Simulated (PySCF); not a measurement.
## Run report: C4H10Si (charge +1), geometry relaxation

C4H10Si, charge +1, multiplicity 2, SMILES C[CH+][Si](C)C, computed with PBE0-D3(BJ)/def2-SVP geometry optimisation, gas phase (PySCF 2.14.0).

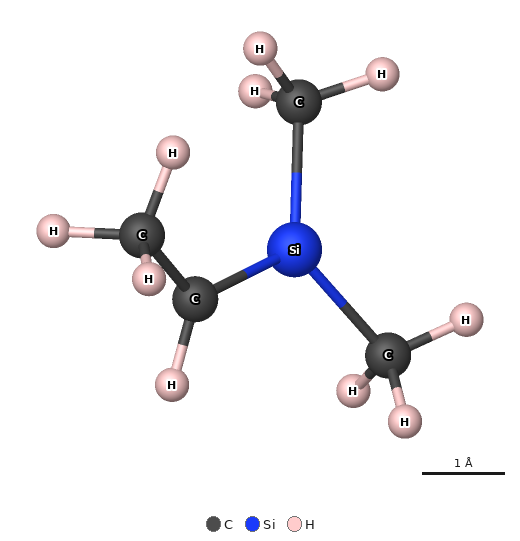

*The structure as given in the input (ball-and-stick view, seen at a tilt).*

Bond lengths as drawn: C–C 1.46 Å, C–H 1.09 to 1.10 Å and C–Si 1.83 to 1.88 Å.

**Input**
```
{"job": {"xc": "PBE0", "basis": "def2-SVP", "d3": "d3bj", "grid": 1, "kind": "geom"}, "charge": 1, "multiplicity": 2}
C     -1.146273     1.275394     0.572642
Si    -1.186722    -0.517421     0.190041
C     -1.250323    -1.152314    -1.579674
C     -1.223303    -1.681776     1.667004
C     -0.645465     2.349620    -0.287770
H     -0.655687    -2.056938    -1.705476
H     -2.273466    -1.402131    -1.859890
H     -0.897975    -0.408830    -2.294230
H     -0.739798    -2.627879     1.432048
H     -2.245716    -1.910813     1.966937
H     -0.700685    -1.259896     2.526878
H     -0.157043     2.001797    -1.193899
H      0.032859     2.989067     0.288802
H     -1.464533     3.022857    -0.574767
H     -1.536902     1.594058     1.533648
```

The first line tells a small driver script what to run in PySCF; the rest is the geometry in Å.

Run on 1 CPU thread, shared host.

Run as:
```bash
OMP_NUM_THREADS=1 python <driver script> task.json out
```

**What the program printed**
```
step   0  E = -447.12200280  max force = 0.017254
step   1  E = -447.12589716  max force = 0.006142
step   2  E = -447.12704563  max force = 0.003182
step   3  E = -447.12778350  max force = 0.003557
step   4  E = -447.12814961  max force = 0.001600
step   5  E = -447.12819749  max force = 0.001213
step   6  E = -447.12821312  max force = 0.000587
step   7  E = -447.12822877  max force = 0.000382
step   8  E = -447.12824393  max force = 0.000992
step   9  E = -447.12827711  max force = 0.001615
step  10  E = -447.12831723  max force = 0.001416
step  11  E = -447.12835598  max force = 0.000519
step  12  E = -447.12837916  max force = 0.000377
step  13  E = -447.12839963  max force = 0.000966
step  14  E = -447.12842553  max force = 0.001424
step  15  E = -447.12845470  max force = 0.001377
step  16  E = -447.12848406  max force = 0.000690
step  17  E = -447.12850229  max force = 0.000369
step  18  E = -447.12850800  max force = 0.000252
optimisation converged
```

**Trajectory as extended XYZ (Å, eV, eV/Å), 14 of the 19 frames kept, from step=0 to step=18**
```
15
Properties=species:S:1:pos:R:3:forces:R:3 step=0 energy=-12166.80942
C    -1.1463    1.2754    0.5726    0.0685  -0.7711  -0.5874
Si   -1.1867   -0.5174    0.1900   -0.1693  -0.2613   0.2433
C    -1.2503   -1.1523   -1.5797    0.3673   0.5004   0.8872
C    -1.2233   -1.6818    1.6670    0.2269   0.5725  -0.8046
C    -0.6455    2.3496   -0.2878   -0.1115  -0.1138  -0.0048
H    -0.6557   -2.0569   -1.7055    0.2344  -0.3580   0.0920
H    -2.2735   -1.4021   -1.8599   -0.5453  -0.0897   0.0515
H    -0.8980   -0.4088   -2.2942    0.1301   0.3412  -0.1762
H    -0.7398   -2.6279    1.4321    0.1534  -0.4110  -0.2597
H    -2.2457   -1.9108    1.9669   -0.5121  -0.0298   0.0835
H    -0.7007   -1.2599    2.5269    0.0761   0.3136   0.2254
H    -0.1570    2.0018   -1.1939    0.2223  -0.0400  -0.3439
H     0.0329    2.9891    0.2888    0.2621   0.1719   0.0967
H    -1.4645    3.0229   -0.5748   -0.2957   0.1960  -0.0620
H    -1.5369    1.5941    1.5336   -0.1071  -0.0210   0.5590
15
Properties=species:S:1:pos:R:3:forces:R:3 step=1 energy=-12166.91539
C    -1.1222    1.2587    0.5714   -0.0546  -0.1900   0.2549
Si   -1.1757   -0.5276    0.2594   -0.0165   0.0307  -0.3158
C    -1.2002   -1.0615   -1.5085    0.1247  -0.0724   0.1904
C    -1.2565   -1.7375    1.6501    0.0207   0.1202  -0.0548
C    -0.6645    2.3170   -0.3428   -0.0853   0.0100  -0.0525
H    -0.6103   -1.9792   -1.6585   -0.0211  -0.0368  -0.0047
H    -2.2418   -1.2924   -1.7981   -0.0164  -0.0187   0.0388
H    -0.8323   -0.2818   -2.1908   -0.0036   0.0434   0.0448
H    -0.7766   -2.6894    1.3712   -0.0210   0.0351  -0.0686
H    -2.3045   -1.9654    1.9188    0.0091   0.0480  -0.0335
H    -0.7550   -1.3382    2.5454   -0.0545   0.0228   0.0118
H    -0.2100    1.9575   -1.2746   -0.0008  -0.0027  -0.0161
H     0.0486    2.9775    0.1829    0.0305   0.0002  -0.0162
H    -1.5121    2.9832   -0.6014   -0.0128  -0.0020   0.0172
H    -1.4777    1.5932    1.5584    0.1016   0.0123   0.0044
15
Properties=species:S:1:pos:R:3:forces:R:3 step=3 energy=-12166.96672
C    -1.0145    1.2397    0.5948    0.0211   0.1829  -0.0575
Si   -1.1299   -0.5223    0.2196    0.0233  -0.0103   0.0784
C    -1.1309   -1.1239   -1.5061    0.0173   0.0523  -0.1157
C    -1.3085   -1.6961    1.6118   -0.0028  -0.0240   0.0516
C    -0.7347    2.3534   -0.3289   -0.0444  -0.0665  -0.0355
H    -0.5821   -2.0744   -1.5991    0.0029   0.0121   0.0031
H    -2.1790   -1.3253   -1.7965    0.0018  -0.0135  -0.0233
H    -0.7211   -0.3853   -2.2106   -0.0106  -0.0287  -0.0157
H    -0.8663   -2.6699    1.3518   -0.0037  -0.0200   0.0381
H    -2.3800   -1.8649    1.8219   -0.0250  -0.0139  -0.0033
H    -0.8458   -1.3083    2.5319   -0.0059  -0.0181   0.0068
H    -0.4907    2.0499   -1.3554   -0.0116  -0.0004  -0.0020
H     0.0841    2.9817    0.0682    0.0012  -0.0137   0.0066
H    -1.6093    3.0343   -0.3631    0.0100  -0.0080   0.0159
H    -1.1820    1.5255    1.6426    0.0263  -0.0301   0.0525
15
Properties=species:S:1:pos:R:3:forces:R:3 step=4 energy=-12166.97668
C    -0.9464    1.2338    0.6121    0.0126   0.0532  -0.0219
Si   -1.0973   -0.5267    0.2393    0.0360   0.0061   0.0823
C    -1.0787   -1.0936   -1.5011   -0.0749  -0.0291  -0.0406
C    -1.3432   -1.7015    1.6261   -0.0332  -0.0198  -0.0393
C    -0.7899    2.3330   -0.3543   -0.0210  -0.0033   0.0148
H    -0.5487   -2.0541   -1.5959    0.0142  -0.0031  -0.0176
H    -2.1252   -1.2724   -1.8131    0.0163  -0.0191  -0.0234
H    -0.6431   -0.3560   -2.1905    0.0101  -0.0133   0.0198
H    -0.9231   -2.6890    1.3824    0.0126  -0.0156   0.0320
H    -2.4276   -1.8401    1.7923   -0.0096  -0.0058  -0.0144
H    -0.9117   -1.3306    2.5674    0.0242   0.0096  -0.0058
H    -0.6994    2.0167   -1.4020   -0.0058   0.0019   0.0154
H     0.0832    2.9567   -0.0862    0.0039   0.0027   0.0054
H    -1.6547    3.0210   -0.2675    0.0142   0.0116   0.0004
H    -0.9845    1.5167    1.6740    0.0005   0.0241  -0.0070
15
Properties=species:S:1:pos:R:3:forces:R:3 step=6 energy=-12166.97841
C    -0.9403    1.2374    0.6059    0.0066  -0.0114   0.0057
Si   -1.0955   -0.5270    0.2373    0.0103   0.0060  -0.0104
C    -1.0822   -1.1095   -1.5024   -0.0302   0.0030   0.0068
C    -1.3462   -1.6982    1.6263   -0.0037   0.0002   0.0030
C    -0.7941    2.3432   -0.3533   -0.0058  -0.0052  -0.0069
H    -0.5444   -2.0669   -1.5910    0.0084   0.0025   0.0041
H    -2.1246   -1.2978   -1.8212    0.0069  -0.0039   0.0003
H    -0.6441   -0.3755   -2.1935    0.0034   0.0036  -0.0006
H    -0.9206   -2.6875    1.3983    0.0054   0.0051   0.0017
H    -2.4319   -1.8380    1.7845    0.0030  -0.0019  -0.0035
H    -0.9194   -1.3176    2.5663   -0.0045   0.0015   0.0020
H    -0.7250    2.0360   -1.4048   -0.0022   0.0000  -0.0025
H     0.0897    2.9561   -0.0940    0.0052  -0.0018  -0.0024
H    -1.6488    3.0401   -0.2442    0.0046   0.0027   0.0036
H    -0.9633    1.5193    1.6687   -0.0074  -0.0003  -0.0009
15
Properties=species:S:1:pos:R:3:forces:R:3 step=7 energy=-12166.97883
C    -0.9421    1.2391    0.6048    0.0115  -0.0037  -0.0001
Si   -1.0976   -0.5253    0.2405   -0.0094  -0.0175  -0.0110
C    -1.0861   -1.1097   -1.4982    0.0181   0.0073  -0.0043
C    -1.3458   -1.6955    1.6303    0.0111   0.0117   0.0197
C    -0.7956    2.3390   -0.3609    0.0003   0.0120   0.0068
H    -0.5356   -2.0603   -1.5845   -0.0015   0.0004   0.0014
H    -2.1246   -1.3102   -1.8200   -0.0046  -0.0026   0.0051
H    -0.6517   -0.3720   -2.1883   -0.0092  -0.0024  -0.0035
H    -0.9079   -2.6812    1.4103    0.0015   0.0021  -0.0076
H    -2.4313   -1.8452    1.7802    0.0008  -0.0064   0.0010
H    -0.9287   -1.3072    2.5716   -0.0139  -0.0008   0.0013
H    -0.7394    2.0272   -1.4117   -0.0018  -0.0004  -0.0011
H     0.0977    2.9432   -0.1122    0.0034  -0.0027  -0.0069
H    -1.6404    3.0468   -0.2455    0.0015  -0.0001   0.0021
H    -0.9614    1.5253    1.6665   -0.0078   0.0029  -0.0028
15
Properties=species:S:1:pos:R:3:forces:R:3 step=8 energy=-12166.97925
C    -0.9445    1.2415    0.6012    0.0148   0.0043  -0.0047
Si   -1.1008   -0.5238    0.2428   -0.0203  -0.0251  -0.0071
C    -1.0909   -1.1134   -1.4939    0.0510   0.0093  -0.0094
C    -1.3449   -1.6904    1.6361    0.0142   0.0179   0.0241
C    -0.7958    2.3368   -0.3694    0.0025   0.0188   0.0132
H    -0.5254   -2.0557   -1.5766   -0.0089  -0.0013  -0.0018
H    -2.1258   -1.3305   -1.8151   -0.0126  -0.0024   0.0087
H    -0.6653   -0.3726   -2.1862   -0.0174  -0.0055  -0.0045
H    -0.8897   -2.6704    1.4256   -0.0006  -0.0010  -0.0104
H    -2.4294   -1.8559    1.7753   -0.0006  -0.0101   0.0023
H    -0.9427   -1.2914    2.5795   -0.0157  -0.0013   0.0002
H    -0.7545    2.0217   -1.4200   -0.0013  -0.0008   0.0001
H     0.1091    2.9287   -0.1321    0.0018  -0.0034  -0.0080
H    -1.6282    3.0573   -0.2459   -0.0007  -0.0020   0.0003
H    -0.9620    1.5320    1.6617   -0.0062   0.0027  -0.0030
15
Properties=species:S:1:pos:R:3:forces:R:3 step=10 energy=-12166.98124
C    -0.9506    1.2545    0.5784    0.0128   0.0140  -0.0095
Si   -1.1144   -0.5161    0.2512   -0.0221  -0.0098   0.0115
C    -1.1087   -1.1399   -1.4731    0.0728   0.0075  -0.0109
C    -1.3419   -1.6607    1.6654   -0.0116   0.0108   0.0043
C    -0.7929    2.3335   -0.4088    0.0065   0.0152   0.0146
H    -0.4802   -2.0433   -1.5443   -0.0153  -0.0032  -0.0085
H    -2.1304   -1.4371   -1.7693   -0.0191  -0.0031   0.0133
H    -0.7437   -0.3901   -2.1897   -0.0218  -0.0068  -0.0037
H    -0.7994   -2.6053    1.5023    0.0034  -0.0039  -0.0024
H    -2.4148   -1.9156    1.7486    0.0014  -0.0110   0.0005
H    -1.0252   -1.2115    2.6179   -0.0029   0.0000  -0.0008
H    -0.8225    2.0100   -1.4572    0.0023  -0.0013   0.0008
H     0.1625    2.8646   -0.2260   -0.0040  -0.0012  -0.0028
H    -1.5659    3.1087   -0.2465   -0.0068  -0.0054  -0.0062
H    -0.9625    1.5623    1.6341    0.0042  -0.0019  -0.0002
15
Properties=species:S:1:pos:R:3:forces:R:3 step=11 energy=-12166.98229
C    -0.9521    1.2618    0.5672    0.0053   0.0068  -0.0043
Si   -1.1194   -0.5117    0.2550   -0.0073   0.0070   0.0110
C    -1.1160   -1.1535   -1.4629    0.0267  -0.0002  -0.0033
C    -1.3410   -1.6464    1.6783   -0.0228  -0.0026  -0.0094
C    -0.7882    2.3341   -0.4265    0.0070   0.0005   0.0040
H    -0.4622   -2.0387   -1.5342   -0.0053  -0.0001  -0.0066
H    -2.1333   -1.4880   -1.7350   -0.0080  -0.0026   0.0081
H    -0.7896   -0.4023   -2.1960   -0.0098  -0.0020  -0.0016
H    -0.7553   -2.5692    1.5382    0.0071   0.0004   0.0050
H    -2.4031   -1.9488    1.7349    0.0030  -0.0044  -0.0022
H    -1.0686   -1.1761    2.6339    0.0042   0.0017   0.0006
H    -0.8411    2.0067   -1.4729    0.0034  -0.0008   0.0000
H     0.1840    2.8411   -0.2631   -0.0059   0.0028   0.0031
H    -1.5388    3.1282   -0.2546   -0.0079  -0.0038  -0.0059
H    -0.9659    1.5767    1.6207    0.0102  -0.0024   0.0015
15
Properties=species:S:1:pos:R:3:forces:R:3 step=12 energy=-12166.98293
C    -0.9512    1.2666    0.5608    0.0003  -0.0011   0.0009
Si   -1.1208   -0.5086    0.2576    0.0028   0.0133   0.0039
C    -1.1208   -1.1613   -1.4564   -0.0166  -0.0054   0.0044
C    -1.3406   -1.6381    1.6852   -0.0194  -0.0088  -0.0116
C    -0.7838    2.3346   -0.4370    0.0070  -0.0106  -0.0056
H    -0.4528   -2.0354   -1.5312    0.0045   0.0026  -0.0026
H    -2.1361   -1.5185   -1.7081    0.0028  -0.0019   0.0012
H    -0.8227   -0.4104   -2.2012    0.0012   0.0024  -0.0001
H    -0.7274   -2.5454    1.5604    0.0070   0.0035   0.0077
H    -2.3941   -1.9712    1.7248    0.0029   0.0004  -0.0042
H    -1.0969   -1.1558    2.6425    0.0047   0.0022   0.0011
H    -0.8430    2.0033   -1.4819    0.0036  -0.0002   0.0000
H     0.1937    2.8334   -0.2804   -0.0065   0.0063   0.0072
H    -1.5273    3.1351   -0.2653   -0.0073  -0.0014  -0.0038
H    -0.9668    1.5858    1.6131    0.0129  -0.0014   0.0015
15
Properties=species:S:1:pos:R:3:forces:R:3 step=14 energy=-12166.98419
C    -0.9408    1.2758    0.5488   -0.0003  -0.0132   0.0095
Si   -1.1204   -0.5017    0.2641    0.0011   0.0044  -0.0152
C    -1.1378   -1.1754   -1.4418   -0.0732  -0.0095   0.0123
C    -1.3400   -1.6221    1.6989    0.0123  -0.0009   0.0045
C    -0.7715    2.3324   -0.4603    0.0089  -0.0158  -0.0145
H    -0.4355   -2.0208   -1.5316    0.0184   0.0063   0.0070
H    -2.1450   -1.5841   -1.6454    0.0186  -0.0004  -0.0130
H    -0.9062   -0.4244   -2.2092    0.0164   0.0082   0.0022
H    -0.6640   -2.4895    1.6143    0.0002   0.0040   0.0028
H    -2.3695   -2.0237    1.6972    0.0000   0.0038  -0.0049
H    -1.1643   -1.1150    2.6582   -0.0046   0.0005   0.0006
H    -0.8203    1.9878   -1.5013    0.0023   0.0003  -0.0001
H     0.2010    2.8401   -0.3019   -0.0064   0.0091   0.0084
H    -1.5229    3.1291   -0.3050   -0.0050   0.0020   0.0000
H    -0.9535    1.6053    1.5980    0.0111   0.0012   0.0002
15
Properties=species:S:1:pos:R:3:forces:R:3 step=15 energy=-12166.98498
C    -0.9301    1.2805    0.5406    0.0050  -0.0136   0.0109
Si   -1.1219   -0.4975    0.2690   -0.0109  -0.0059  -0.0212
C    -1.1550   -1.1840   -1.4316   -0.0708  -0.0101   0.0104
C    -1.3392   -1.6107    1.7096    0.0276   0.0091   0.0150
C    -0.7619    2.3282   -0.4778    0.0096  -0.0076  -0.0091
H    -0.4241   -2.0037   -1.5330    0.0189   0.0066   0.0102
H    -2.1506   -1.6320   -1.6065    0.0195   0.0010  -0.0169
H    -0.9688   -0.4319   -2.2102    0.0173   0.0086   0.0024
H    -0.6191   -2.4451    1.6576   -0.0033   0.0016  -0.0025
H    -2.3468   -2.0623    1.6782   -0.0018   0.0023  -0.0019
H    -1.2158   -1.0867    2.6679   -0.0094  -0.0011  -0.0003
H    -0.7957    1.9728   -1.5157    0.0009   0.0001  -0.0006
H     0.2002    2.8526   -0.3130   -0.0050   0.0062   0.0044
H    -1.5271    3.1154   -0.3391   -0.0038   0.0016   0.0003
H    -0.9348    1.6182    1.5872    0.0061   0.0012  -0.0012
15
Properties=species:S:1:pos:R:3:forces:R:3 step=17 energy=-12166.98628
C    -0.9147    1.2809    0.5309    0.0115   0.0008   0.0003
Si   -1.1342   -0.4955    0.2734   -0.0190  -0.0118  -0.0061
C    -1.1825   -1.1916   -1.4227    0.0028   0.0053  -0.0044
C    -1.3388   -1.5966    1.7247    0.0092   0.0096   0.0089
C    -0.7496    2.3193   -0.4974    0.0013   0.0089   0.0070
H    -0.4114   -1.9738   -1.5313    0.0018  -0.0004   0.0050
H    -2.1560   -1.6867   -1.5866    0.0016  -0.0010  -0.0041
H    -1.0344   -0.4333   -2.2039    0.0000  -0.0005   0.0008
H    -0.5716   -2.3900    1.7095   -0.0010  -0.0013  -0.0054
H    -2.3175   -2.1048    1.6669   -0.0001  -0.0032   0.0051
H    -1.2738   -1.0535    2.6780   -0.0045  -0.0002  -0.0009
H    -0.7602    1.9522   -1.5316   -0.0003  -0.0001  -0.0007
H     0.1935    2.8723   -0.3209    0.0002  -0.0027  -0.0034
H    -1.5381    3.0883   -0.3807   -0.0010  -0.0021  -0.0015
H    -0.9013    1.6268    1.5747   -0.0027  -0.0013  -0.0007
15
Properties=species:S:1:pos:R:3:forces:R:3 step=18 energy=-12166.98643
C    -0.9146    1.2808    0.5276    0.0074   0.0024  -0.0007
Si   -1.1410   -0.4953    0.2737   -0.0108  -0.0057  -0.0005
C    -1.1869   -1.1945   -1.4211    0.0130   0.0044  -0.0041
C    -1.3397   -1.5920    1.7292   -0.0061   0.0012  -0.0003
C    -0.7480    2.3177   -0.5020   -0.0016   0.0049   0.0039
H    -0.4064   -1.9679   -1.5268   -0.0015  -0.0012   0.0012
H    -2.1541   -1.7005   -1.5870   -0.0014  -0.0009   0.0002
H    -1.0441   -0.4354   -2.2026   -0.0025  -0.0017  -0.0001
H    -0.5624   -2.3757    1.7200    0.0019   0.0004  -0.0017
H    -2.3112   -2.1136    1.6698    0.0016  -0.0013   0.0043
H    -1.2858   -1.0441    2.6804    0.0007   0.0008   0.0001
H    -0.7638    1.9497   -1.5360    0.0003  -0.0003  -0.0002
H     0.1983    2.8663   -0.3295    0.0009  -0.0016  -0.0016
H    -1.5326    3.0903   -0.3836   -0.0002  -0.0011  -0.0010
H    -0.8983    1.6280    1.5710   -0.0018  -0.0004   0.0003
```

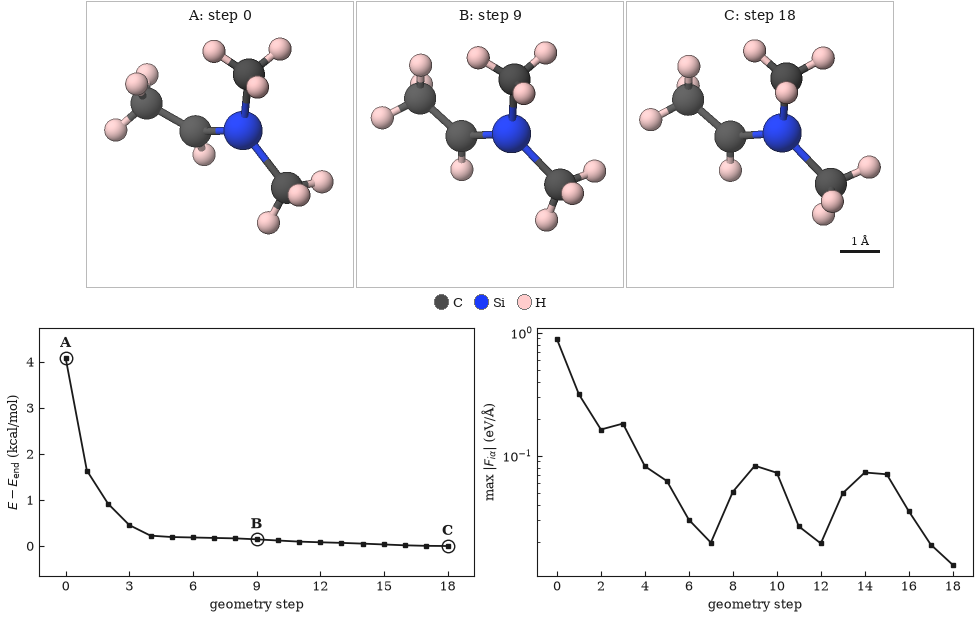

*Frames of the relaxation (ball-and-stick view, seen at a tilt) above the curves, on which the letters mark them (steps are counted from 0).*

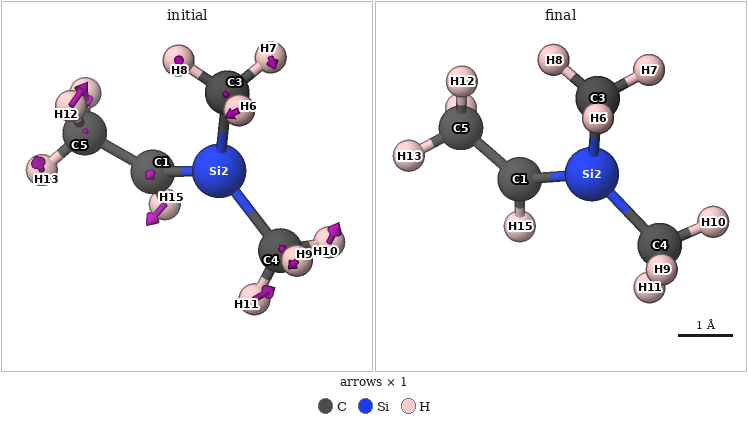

*Before (left) and after (right) the relaxation, at one scale (ball-and-stick view, seen at a tilt). The pink arrows give the displacements, at true length.*

The energy falls by 4.08 kcal/mol in 18 geometry steps. The largest force component goes from 0.89 to 0.013 eV/Å. The largest move after the best rigid fit is that of H15, 0.65 Å. By element the largest moves are H 0.65 Å, C 0.24 Å, Si 0.07 Å. Distances before and after: Si2–C3 1.881 → 1.834 Å, C1–Si2 1.834 → 1.808 Å, C1–H15 1.085 → 1.100 Å, C5–H13 1.096 → 1.107 Å. Among the angles that change: C1–Si2–C4 116.2° → 119.3°, H9–C4–H11 107.1° → 109.1°. (Atoms are counted from 1 in the order of the input.)

**Results in brief**

| quantity | value |
| --- | --- |
| outcome | converged |
| total energy | −447.128508 hartree |
| ⟨S²⟩ | 0.753 |
| point group | Cs |
| wall time | 2.4 min |
| peak memory | 0.98 GiB |

Hardware: one thread of Arm Neoverse V2. The machine was shared with other jobs.
